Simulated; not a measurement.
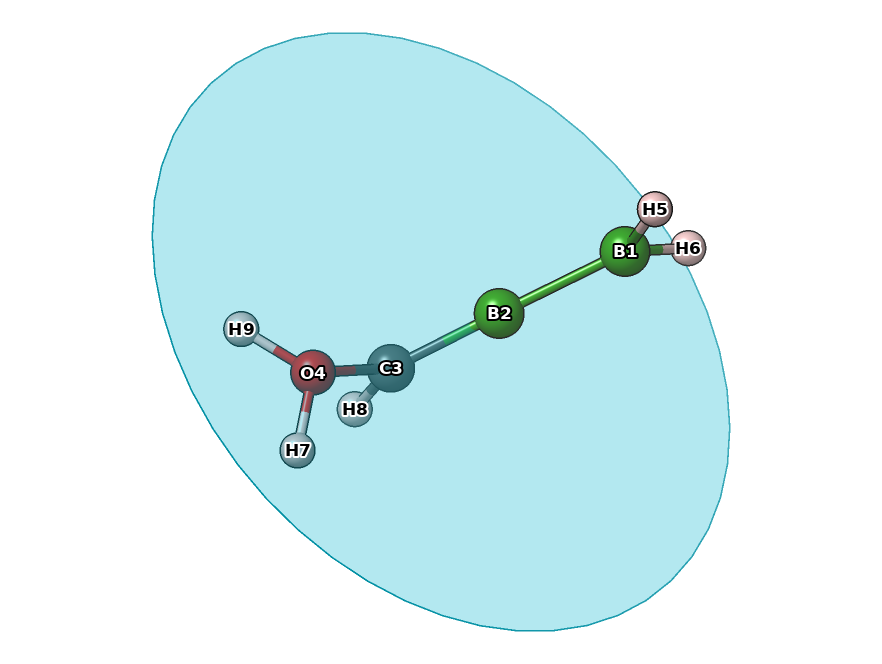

A disc through the centre of mass is drawn in. Distant atoms are faded towards the background colour. State: charge +1, singlet. The geometry was computed by an optimisation with PBE0-D4/def2-TZVP. No frequency run is at hand to confirm it as a minimum.

Is the plane of the disc a mirror plane of the structure?

Answer. No. The point group is Cs, with 1 mirror plane, and this plane isn't one of its mirror planes.

Timing: the PBE0-D4/def2-TZVP run behind this (9 atoms in its input) took 10 s of wall time on 2 threads of Intel Xeon 6975P-C. The host was shared with other jobs. The program was a development build.
